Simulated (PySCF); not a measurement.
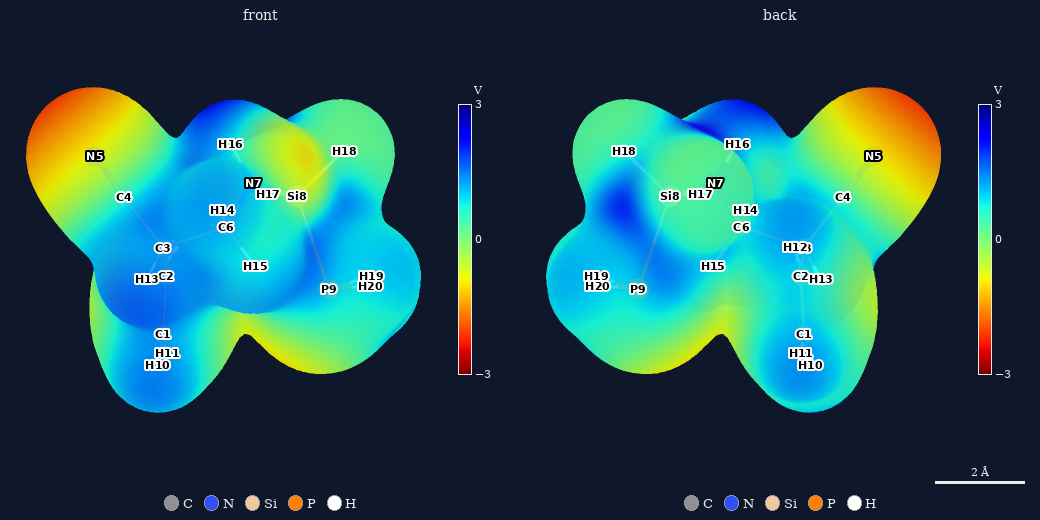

The picture shows: C$_{5}$H$_{11}$N$_{2}$PSi (SMILES C=C[C@H](C#N)CN[SiH2]P). The molecular electrostatic potential painted on the density surface at 0.004 e/bohr³, seen from the front and from behind; red is negative and blue positive.

Geometry: GFN2-xTB.

Computed with PBE0/pcSseg-1, SCF density, gas phase, non-relativistic in PySCF 2.14.0.

Input

```
{"job": {"kind": "nmr", "xc": "PBE0", "basis": "pcSseg-1"}, "charge": 0, "multiplicity": 1}
C     -2.129150    -1.451354    -0.183267
C     -1.478538    -0.404453    -0.652928
C     -1.362778     0.899743     0.085805
C     -1.606442     2.001547    -0.812207
N     -1.761855     2.874870    -1.534053
C      0.050557     1.065207     0.717811
N      1.126337     1.102612    -0.228629
Si     2.004227    -0.255179    -0.815362
P      1.625922    -1.890227     0.669113
H     -2.645216    -1.428267     0.762952
H     -2.170676    -2.378652    -0.727196
H     -0.971538    -0.445863    -1.606494
H     -2.099655     0.938622     0.896195
H      0.055670     1.986671     1.312946
H      0.214868     0.214537     1.387151
H      1.094269     1.925588    -0.811465
H      1.563900    -0.777152    -2.119968
H      3.399325     0.185042    -0.914847
H      2.511989    -1.412321     1.617121
H      2.573637    -2.740294     0.134894
```

Command:

```sh
OMP_NUM_THREADS=1 python probes_run.py task.json out
```

Q: Where is the surface potential most negative and most positive?

A: The most negative region (about −2.0 V, or −46 kcal/mol for a unit charge) lies over N5, the most positive (about +2.1 V, or +48 kcal/mol for a unit charge) over Si8 and H16. N5 is a likely acceptor of a hydrogen bond.

Q: What dipole moment does the calculation give?

A: Its dipole moment is 3.26 D.

The PBE0/pcSseg-1 NMR shielding run behind this (20 atoms in its input) took 1.7 min on one thread of Arm Neoverse N1, with a peak memory of 1 GiB. The host was shared with other jobs, which can slow a run.
